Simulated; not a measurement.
# TaAl3: the cost of one run

Method: DFT PBE, scalar-relativistic, plane waves, PAW.

### 1 The structure to begin with

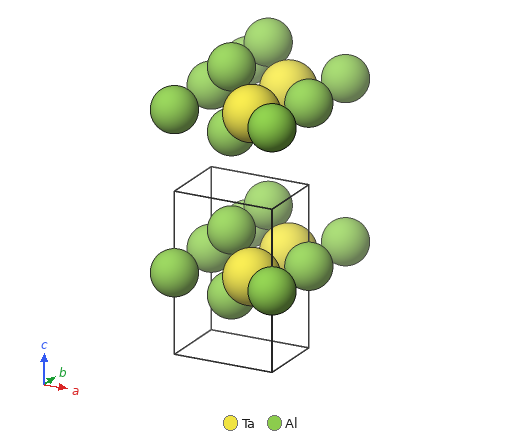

Start, viewed slightly off an axis; tantalum yellow, aluminium green. 1×2×2 cells are drawn. Atoms on the faces are drawn again on the opposite ones.

Structure file:

```
CELL_PARAMETERS angstrom
4.01996 0.00000 0.00000
-2.00998 3.48139 0.00000
0.00000 0.00000 4.80265
ATOMIC_POSITIONS crystal
Ta 0.66667 0.33333 0.50000
Al 0.33333 0.66667 0.69917
Al 0.33333 0.66667 0.30083
Al 0.00000 0.00000 0.50000
```

A structure generator made this guess: random cell by space group and Wyckoff sites (P-6m2, No. 187). The dimensions are guesses.

### 2 A first look at the guess

The input, input.yaml:

```yaml
crystal:
  lattice:
    - [4.01996264, 0.0, 0.0]
    - [-2.00998132, 3.48138977, 0.0]
    - [0.0, 0.0, 4.80265403]
  atoms:
    - { symbol: Ta, position: [0.66666667, 0.33333333, 0.5] }
    - { symbol: Al, position: [0.33333333, 0.66666667, 0.69916606] }
    - { symbol: Al, position: [0.33333333, 0.66666667, 0.30083394] }
    - { symbol: Al, position: [0.0, 0.0, 0.5] }
basis:
  ecutwfc: 420
kpoints:
  mp_grid: { grid: [6, 6, 4] }
hamiltonian:
  xc: pbe
scf:
  occupations: { method: gaussian, width: 0.1 }
  lower_state_search: "off"
output:
  forces: true
  stress: true
  eigenvalues: true
```

The run is started by

```console
dft run input.yaml --threads 1 --pin off --max-ram 2560MiB --backend cpu --events-out ev --progress --plain --runs-dir out
```

What time and memory should one allow on 1 thread of Intel Xeon at 2.70GHz, shared host?

About 1.8 s, with a peak of 0.34 GiB.
